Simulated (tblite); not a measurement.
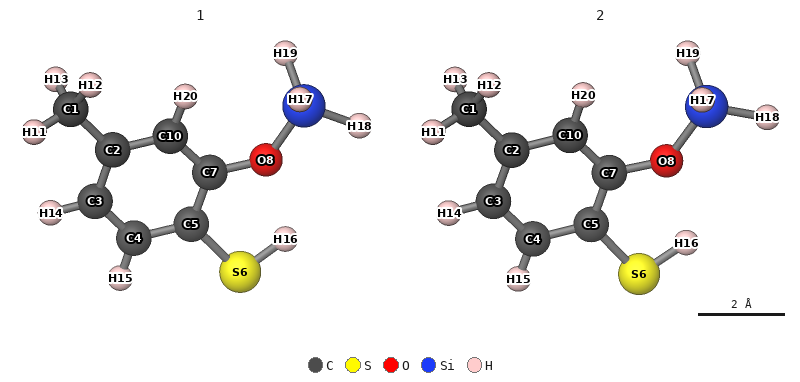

Two geometries of C₇H₁₀OSSi, drawn at one scale. One is the start of a relaxation, the other its converged end. Style: ball-and-stick. Shown at a tilt.

The calculation used tblite, GFN2-xTB geometry optimisation, gas phase. 

### Which of the two is the end point?

Structure 1 is the relaxed one. An H atom moves most after the best rigid fit: 0.28 Å. Largest moves by element: H 0.28 Å, Si 0.07 Å, S 0.06 Å, C 0.04 Å, O 0.03 Å. Near-neighbour distances that change, for instance: H–Si 1.489 → 1.454 Å, O–Si 1.660 → 1.628 Å, C–C 1.412 → 1.381 Å, C–S 1.793 → 1.766 Å. Bond angles that change, for instance: O–Si–H 109.7° → 98.3°, H–Si–H 109.3° → 113.6°, C–C–H 121.7° → 118.1°. Over 30 geometry steps the energy falls by 0.197 eV. The run took 0.29 s on 1 thread of Arm Neoverse V1 (shared host).
